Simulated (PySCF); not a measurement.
## Electronic structure of C3H7BrSi2 in real space

```xyz
13

C    -1.4702    2.4945   -0.8276
C    -0.9803    1.5499   -0.2666
Si   -0.1712    0.1136    0.5831
Si    2.1070   -0.0756    0.1778
C    -1.1287   -1.3837   -0.1550
Br   -0.5990   -3.0211    0.7783
H    -1.9112    3.3178   -1.3129
H    -0.6001    0.1823    1.9909
H     2.8691    0.1549    1.4061
H     2.4640   -1.3991   -0.3384
H     2.5318    0.9195   -0.8103
H    -2.2062   -1.3016   -0.0358
H    -0.9096   -1.5509   -1.2072
```

Geometry: GFN2-xTB.

Theory: CAM-B3LYP/def2-SVPD, SCF density, gas phase (PySCF).

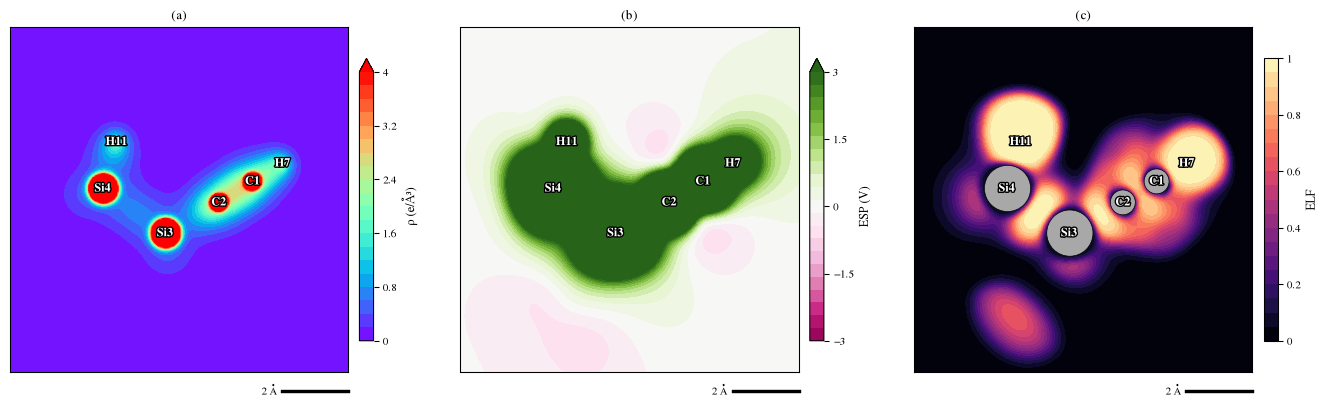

Figure 1. (a) electron density; (b) electrostatic potential; (c) ELF on the plane of atoms C2, Si3 and Si4. Grey discs cover the atomic cores in the ELF map.

Question: Describe what can be read from this map.

Answer:
- The section cuts through C, Si and H sites.
- C–C (1.20 Å): ρ is about 2.8 e/Å³ halfway; the ELF peaks at about 0.85 between the atoms: a short, multiple covalent bond.
- C–Si (1.85 Å): ρ at the midpoint is about 0.93 e/Å³; the ELF peaks at about 0.95 between the atoms, as expected for a covalent bond.
- Si–Si (2.32 Å): the density is about 0.68 e/Å³ at the midpoint; the ELF peaks at about 1 between the atoms: a covalent bond.
- C–H (1.05 Å): ρ at the midpoint is about 2.1 e/Å³; the ELF climbs to about 1 towards the hydrogen, as it does in any bond to H (an ordinary covalent bond to hydrogen).
- Si–H (1.47 Å): ρ is about 0.79 e/Å³ halfway; the ELF climbs to about 1 towards the hydrogen.
- In this plane, outside the dense part of the molecule, the potential is most negative (−0.6 V) near Br6, which lies off the plane.

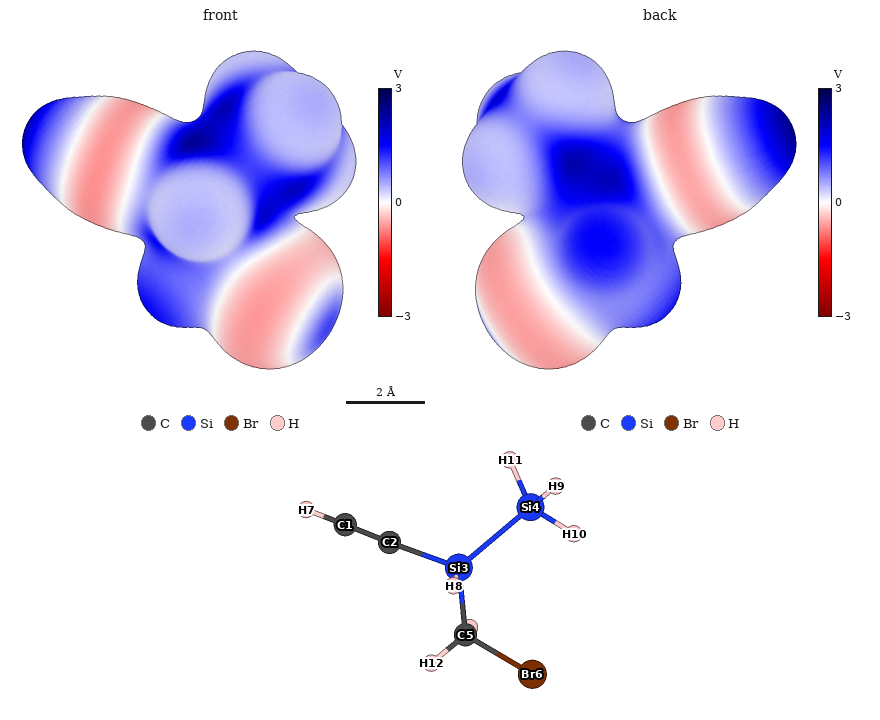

Figure 2. The electrostatic potential painted on the density surface at 0.004 e/bohr³, seen from the front and from behind; red is negative and blue positive. The bare structure is drawn below in the same view.

Question: Where is the surface potential most negative and most positive?

Answer: The most negative region (about −0.6 V, or −14 kcal/mol for a unit charge) lies over C1, C2 and Br6, the most positive (about +2.3 V, or +53 kcal/mol for a unit charge) over Si3 and H7. Br6 shows a σ-hole: about +1.1 V, or +25 kcal/mol for a unit charge at the tip opposite its bond, against about −0.4 V, or −9 kcal/mol for a unit charge on its flanks.

Question: What dipole moment does the calculation give?

Answer: Its dipole moment is 1.90 D.

Run time: the TDDFT CAM-B3LYP/def2-SVPD run behind this (13 atoms in its input) took 88 s of wall time on one thread of Arm Neoverse N1, with a peak memory of 0.94 GiB. The host was shared with other jobs, which can slow a run.
